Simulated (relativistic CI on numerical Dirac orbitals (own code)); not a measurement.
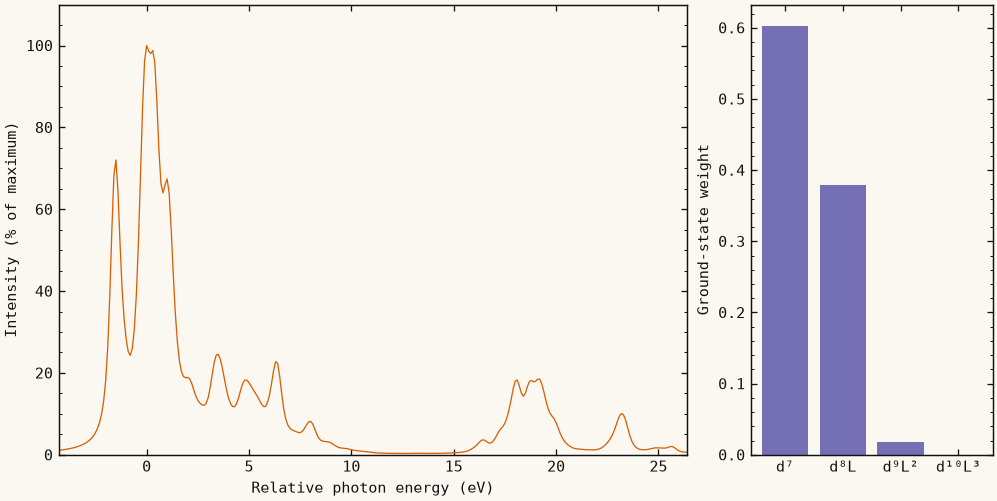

L₂,₃ X-ray absorption of nominal Ni³⁺ (d⁷) with Δ = 0.8, U_dd = 8.3, U_pd = 11.4, 10Dq = 0.45 (ligand 1.5), V(eg) = 2.05, V(t2g) = −0.88 eV, final-state hopping scaled by 1. Charge-transfer multiplet model of a cubic metal–ligand cluster, up to 3 ligand holes (L), atomic integrals computed for Dirac–Coulomb–Breit ions and scaled by 0.9, 300 K, Voigt broadening (Lorentzian 0.4 eV, Gaussian 0.3 eV). Energies are counted from the highest peak in the lower part of the range.

What does the figure show?

The main maxima lie at −1.5 eV (72), 0.0 eV (100), 0.3 eV (99), 1.0 eV (67), 3.5 eV (25), 4.8 eV (18), 6.3 eV (23), 8.0 eV (8), 18.1 eV (18), 19.1 eV (18) and 23.2 eV (10), heights in % of the largest. The features below about 13 eV belong to the L₃ edge, those above mostly to the L₂ edge. The ground state is 60 % d⁷, 38 % d⁸L and 2 % d⁹L², with 7.42 d electrons and S = 1.50.
